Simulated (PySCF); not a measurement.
```xyz
17
charge 0, multiplicity 1
C    -2.4853   -0.6971    2.1335
C    -2.1169   -0.3946    1.0207
C    -1.6750   -0.0505   -0.3258
N    -0.2367   -0.1717   -0.4960
C     0.3499   -1.4703   -0.2282
C     0.5055    0.8906   -0.8879
C     1.9833    0.6378   -1.0061
S    -0.1166    2.3883   -1.2374
H    -2.8186   -0.9490    3.1233
H    -1.9269    0.9980   -0.5622
H    -2.1932   -0.6904   -1.0627
H     0.8536   -1.8800   -1.1174
H     1.0772   -1.4304    0.5972
H    -0.4456   -2.1635    0.0693
H     2.1943   -0.1526   -1.7443
H     2.4808    1.5600   -1.3205
H     2.4088    0.3085   -0.0443
```

What structure does this define?

Formula C₆H₉NS. SMILES: `C#CCN(C)C(C)=S`. It has no ring. Among its groups: alkyne. The point group is C1. Coordination: 2 C linear; 3 C tetrahedral; 1 N trigonal planar; 1 C trigonal planar.

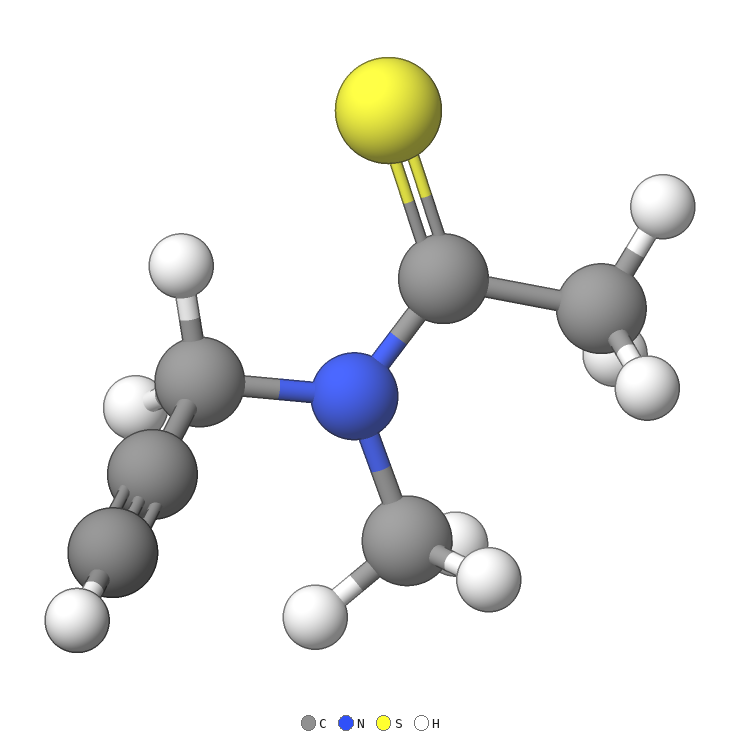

Source: calculation with PySCF.

The TDDFT wB97X-D/def2-SVPD run behind this (17 atoms in its input) took 75 s of wall time on one thread (processor not recorded).
